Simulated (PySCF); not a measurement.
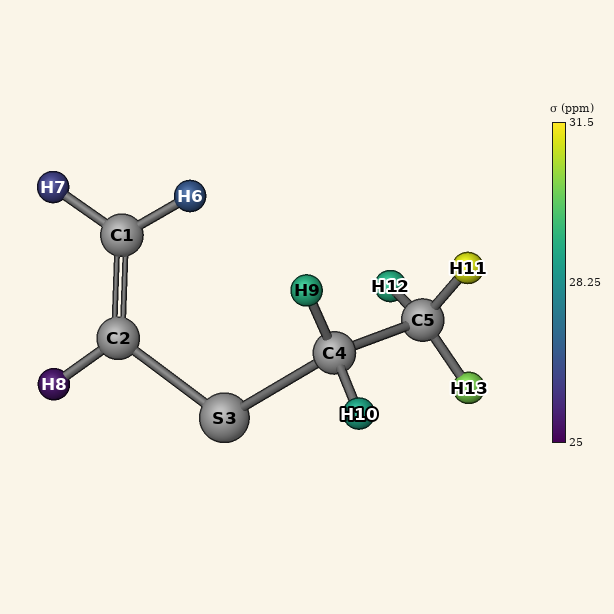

Atoms are coloured by their isotropic NMR shieldings (H only, the others grey). Geometry: a frame of a GFN2-xTB molecular-dynamics simulation, not a minimum. Method: GIAO PBE0/pcSseg-1 NMR shielding, non-relativistic, gas phase (PySCF 2.14.0).

List the isotropic NMR shieldings of the H atoms.

| atom | σ (ppm) |
| --- | --- |
| H6 | 26.79 |
| H7 | 26.28 |
| H8 | 25.40 |
| H9 | 29.10 |
| H10 | 28.82 |
| H11 | 31.14 |
| H12 | 29.06 |
| H13 | 30.23 |

Cost: the PBE0/pcSseg-1 NMR shielding run behind this (13 atoms in its input) took 26 s of wall time on one thread (processor not recorded).
